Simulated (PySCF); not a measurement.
## Run report: C3H5GeNO, geometry relaxation

C3H5GeNO, SMILES C=C[O][GeH2][C]#N, computed with PBE0-D3(BJ)/def2-SVP geometry optimisation, gas phase (PySCF 2.14.0).

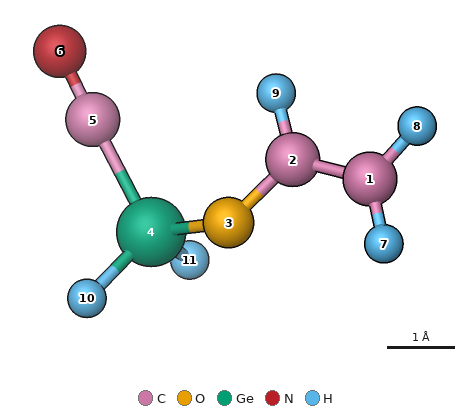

Fig. 1: The starting structure (ball-and-stick view, seen at a tilt; atoms are numbered from 1 in the order of the input). Sticks mark near contacts.

Summary

- outcome: converged
- total energy: −2323.280842 hartree
- dipole moment: 2.82 D
- point group: C1
- hardware: 1 CPU thread, shared host
- wall time: 61 s
- peak memory: 0.52 GiB

Input file
```
{"job": {"xc": "PBE0", "basis": "def2-SVP", "d3": "d3bj", "grid": 1, "shake": 0.01, "kind": "geom"}, "charge": 0, "multiplicity": 1}
C      2.374800    -0.329330     0.284500
C      1.139990     0.145420     0.006390
O      0.007150    -0.427020     0.533420
Ge    -1.570070    -0.520040    -0.071210
C     -2.139740     1.201060    -0.747710
N     -2.439560     2.241310    -1.141910
H      2.508740    -1.168140     0.906550
H      3.241340     0.190890    -0.116000
H      0.981210     1.024750    -0.601320
H     -2.359960    -0.885850     1.178690
H     -1.705790    -1.498870    -1.207130
```

The first line tells a small driver script what to run in PySCF; the rest is the geometry in Å.

Launch command:
```bash
OMP_NUM_THREADS=1 python <driver script> task.json out
```

Output
```
step   0  E = -2323.27338762  max force = 0.060142
step   1  E = -2323.27996548  max force = 0.019157
step   2  E = -2323.28068804  max force = 0.005958
step   3  E = -2323.28053660  max force = 0.004887
step   4  E = -2323.28080456  max force = 0.002165
step   5  E = -2323.28081977  max force = 0.001605
step   6  E = -2323.28084091  max force = 0.000147
step   7  E = -2323.28084247  max force = 0.000237
optimisation converged
```

Trajectory as extended XYZ (Å, eV, eV/Å), 8 frames, from step=0 to step=7
```
11
Properties=species:S:1:pos:R:3:forces:R:3 step=0 energy=-63219.48898
C     2.3748   -0.3293    0.2845   -1.4695   1.6782  -1.1010
C     1.1400    0.1454    0.0064    0.6480  -1.1972   0.8414
O     0.0072   -0.4270    0.5334    3.0926   0.5198   0.5678
Ge   -1.5701   -0.5200   -0.0712   -2.3441  -0.0225  -0.3484
C    -2.1397    1.2011   -0.7477    0.3888  -0.8062   0.4069
N    -2.4396    2.2413   -1.1419   -0.2712   0.8316  -0.3366
H     2.5087   -1.1681    0.9065    0.1984  -1.2644   0.8897
H     3.2413    0.1909   -0.1160    0.0965   0.0451  -0.0548
H     0.9812    1.0248   -0.6013   -0.1197   0.4773  -0.3851
H    -2.3600   -0.8859    1.1787   -0.2218   0.0459  -0.0482
H    -1.7058   -1.4989   -1.2071    0.0020  -0.3076  -0.4317
11
Properties=species:S:1:pos:R:3:forces:R:3 step=1 energy=-63219.66797
C     2.3682   -0.2717    0.2268   -0.1083  -0.0085   0.0536
C     1.1119    0.1310    0.0324    0.1172   0.1077  -0.1152
O     0.0658   -0.4678    0.6418   -0.9851  -0.1831  -0.1646
Ge   -1.6156   -0.5645   -0.0374    0.7385   0.0769   0.3397
C    -2.0356    1.1919   -0.7150    0.0121  -0.0335   0.0620
N    -2.2777    2.2515   -1.1175   -0.0035   0.0318  -0.0236
H     2.5687   -1.1256    0.8792    0.0716   0.0087  -0.0535
H     3.1969    0.2653   -0.2342    0.0093   0.0063  -0.0025
H     0.8706    1.0031   -0.5937    0.0242  -0.0241  -0.0347
H    -2.5128   -0.8972    1.1528    0.0599   0.0423  -0.0384
H    -1.7014   -1.5406   -1.2113    0.0641  -0.0245  -0.0228
11
Properties=species:S:1:pos:R:3:forces:R:3 step=2 energy=-63219.68764
C     2.3515   -0.2638    0.2256   -0.0391  -0.0285   0.0280
C     1.0845    0.1112    0.0489    0.0030   0.0864  -0.1052
O     0.0349   -0.4837    0.6648   -0.2110  -0.1120  -0.0318
Ge   -1.6121   -0.5664   -0.0315    0.3064  -0.0134   0.1161
C    -2.0029    1.1961   -0.7086   -0.0284   0.0228   0.0061
N    -2.2263    2.2593   -1.1132    0.0050  -0.0008  -0.0059
H     2.6212   -1.1097    0.8621   -0.0510   0.0089   0.0119
H     3.1471    0.2984   -0.2636    0.0095   0.0088  -0.0177
H     0.8318    0.9674   -0.5941    0.0245   0.0131  -0.0021
H    -2.5257   -0.8897    1.1425   -0.0267   0.0065   0.0049
H    -1.6649   -1.5438   -1.2087    0.0078   0.0081  -0.0043
11
Properties=species:S:1:pos:R:3:forces:R:3 step=3 energy=-63219.68351
C     2.3295   -0.2637    0.2270    0.1945   0.1759  -0.1744
C     1.0772    0.1361    0.0159    0.1712  -0.2513   0.1928
O     0.0452   -0.4714    0.6542   -0.0657   0.1458  -0.0187
Ge   -1.5874   -0.5699   -0.0244   -0.1208  -0.0464  -0.0527
C    -2.0051    1.1925   -0.6891   -0.0449   0.0268  -0.0144
N    -2.2428    2.2547   -1.0885    0.0094  -0.0127   0.0033
H     2.5544   -1.1047    0.8861   -0.0347   0.0090   0.0118
H     3.1519    0.2662   -0.2552    0.0214  -0.0140   0.0047
H     0.8344    0.9833   -0.6428   -0.0514  -0.0350   0.0455
H    -2.4955   -0.9070    1.1492   -0.0496  -0.0121   0.0070
H    -1.6229   -1.5408   -1.2084   -0.0294   0.0138  -0.0049
11
Properties=species:S:1:pos:R:3:forces:R:3 step=4 energy=-63219.69081
C     2.3471   -0.2549    0.2206   -0.0552  -0.0556   0.0588
C     1.0819    0.1153    0.0306    0.0100   0.0712  -0.0700
O     0.0389   -0.4820    0.6617    0.1113   0.0140   0.0273
Ge   -1.5960   -0.5703   -0.0247   -0.0505  -0.0117  -0.0185
C    -2.0053    1.1948   -0.6906   -0.0168   0.0042   0.0053
N    -2.2370    2.2580   -1.0907    0.0026  -0.0039  -0.0014
H     2.5804   -1.0880    0.8867    0.0678  -0.0112  -0.0015
H     3.1573    0.2840   -0.2728   -0.0302  -0.0081   0.0124
H     0.8272    0.9592   -0.6272   -0.0258   0.0003  -0.0028
H    -2.5172   -0.9040    1.1421   -0.0038  -0.0028  -0.0062
H    -1.6382   -1.5367   -1.2117   -0.0094   0.0036  -0.0034
11
Properties=species:S:1:pos:R:3:forces:R:3 step=5 energy=-63219.69122
C     2.3512   -0.2589    0.2269    0.0070   0.0238  -0.0156
C     1.0872    0.1132    0.0281   -0.0005  -0.0196   0.0116
O     0.0420   -0.4795    0.6584   -0.0825  -0.0235  -0.0115
Ge   -1.6001   -0.5689   -0.0264    0.0724   0.0056   0.0330
C    -2.0161    1.1956   -0.6900   -0.0021  -0.0047   0.0139
N    -2.2514    2.2584   -1.0888    0.0002   0.0025  -0.0042
H     2.6090   -1.0869    0.8913   -0.0467   0.0062  -0.0031
H     3.1538    0.2862   -0.2698    0.0184   0.0114  -0.0118
H     0.8326    0.9546   -0.6329    0.0182  -0.0022  -0.0062
H    -2.5190   -0.9052    1.1418    0.0090   0.0007  -0.0030
H    -1.6503   -1.5333   -1.2145    0.0065  -0.0002  -0.0032
11
Properties=species:S:1:pos:R:3:forces:R:3 step=6 energy=-63219.69179
C     2.3500   -0.2548    0.2251    0.0035   0.0055  -0.0019
C     1.0862    0.1144    0.0227    0.0017  -0.0065   0.0020
O     0.0432   -0.4786    0.6572   -0.0034   0.0041  -0.0002
Ge   -1.5963   -0.5705   -0.0249    0.0025  -0.0012  -0.0009
C    -2.0171    1.1947   -0.6839   -0.0051   0.0004   0.0076
N    -2.2547    2.2577   -1.0809    0.0007  -0.0021  -0.0012
H     2.5959   -1.0801    0.8969   -0.0023   0.0017  -0.0008
H     3.1571    0.2844   -0.2717    0.0010   0.0014  -0.0025
H     0.8312    0.9510   -0.6443   -0.0002  -0.0016  -0.0014
H    -2.5133   -0.9107    1.1431    0.0013  -0.0036   0.0013
H    -1.6433   -1.5324   -1.2153    0.0003   0.0020  -0.0019
11
Properties=species:S:1:pos:R:3:forces:R:3 step=7 energy=-63219.69184
C     2.3514   -0.2506    0.2247    0.0018   0.0021   0.0012
C     1.0870    0.1134    0.0175   -0.0020  -0.0046  -0.0008
O     0.0449   -0.4780    0.6554    0.0122   0.0074   0.0034
Ge   -1.5949   -0.5720   -0.0240   -0.0116  -0.0015  -0.0057
C    -2.0219    1.1939   -0.6771   -0.0034  -0.0001   0.0059
N    -2.2625    2.2572   -1.0715   -0.0001  -0.0021  -0.0003
H     2.5967   -1.0696    0.9045    0.0046   0.0006  -0.0014
H     3.1585    0.2856   -0.2754   -0.0017   0.0009  -0.0004
H     0.8306    0.9435   -0.6569   -0.0016  -0.0004  -0.0017
H    -2.5092   -0.9179    1.1444    0.0019  -0.0040   0.0011
H    -1.6415   -1.5302   -1.2176    0.0000   0.0017  -0.0014
```

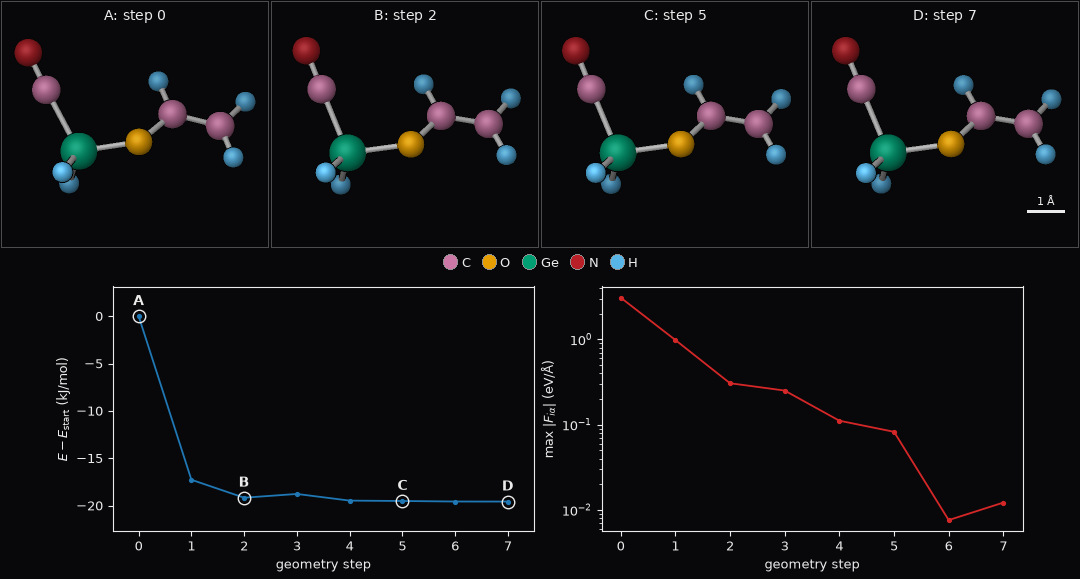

Fig. 2: Frames of the relaxation (ball-and-stick view, seen at a tilt) above the curves, on which the letters mark them (steps are counted from 0).

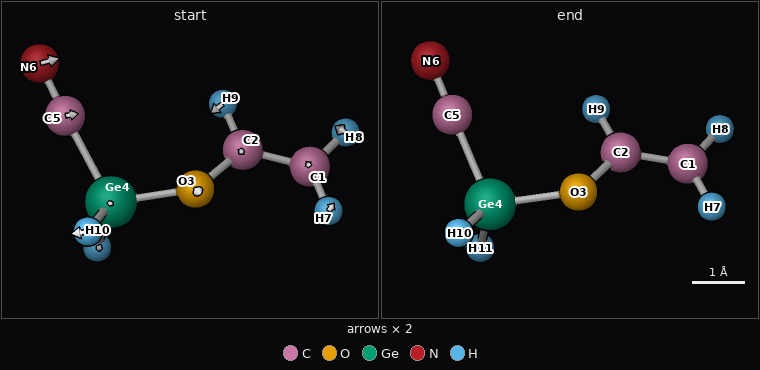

Fig. 3: Before (left) and after (right) the relaxation, at one scale (ball-and-stick view, seen at a tilt). The white arrows give the displacements, magnified 2 times. Over 7 geometry steps the energy falls by 19.6 kJ/mol. Largest force component: 3.1 eV/Å at the start, 0.012 eV/Å at the end. The atom that moves furthest after the best rigid fit is N6 (0.21 Å). By element the largest moves are N 0.21 Å, H 0.18 Å, C 0.14 Å, O 0.14 Å, Ge 0.06 Å. Distances before and after: O3–Ge4 1.692 → 1.777 Å, C1–H7 1.053 → 1.092 Å, Ge4–H11 1.506 → 1.531 Å, C1–C2 1.352 → 1.332 Å. Among the angles that change: C2–O3–Ge4 130.9° → 123.5°, O3–Ge4–H10 101.7° → 105.8°, O3–Ge4–C5 110.5° → 106.6°. (Atoms are counted from 1 in the order of the input.)

Hardware used: one thread of Arm Neoverse V1. The machine was shared with other jobs.
